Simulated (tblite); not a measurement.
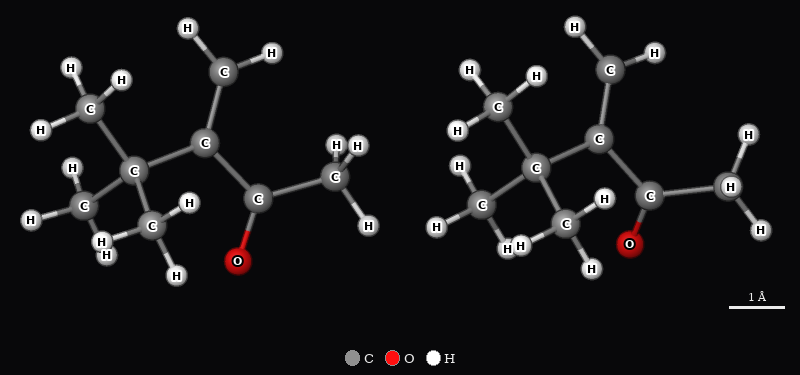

Two geometries of C8H14O, drawn at one scale. One is the start of a relaxation, the other its converged end. The picture is a ball-and-stick view, seen from a free direction.

Theory: GFN2-xTB geometry optimisation, gas phase in tblite. 

Q: Which of the two is the end point?

A: The right one is the relaxed one. The atom that moves furthest after the best rigid fit is an H atom (1.20 Å). Largest moves by element: H 1.20 Å, O 0.81 Å, C 0.58 Å. Among the contacts that change: C–C 1.356 → 1.326 Å, C–C 1.547 → 1.520 Å, C–O 1.231 → 1.207 Å, C–H 1.109 → 1.087 Å. Among the angles between lasting bonds that change: C–C–C 120.5° → 114.3°, C–C–O 119.8° → 123.3°, H–C–H 106.7° → 110.0°. Among other motions, groups turn about C–C by about 45°. The energy falls by 4.61 kcal/mol in 192 geometry steps. Cost: 1.4 s on 1 thread of Arm Neoverse V1, on a shared host.
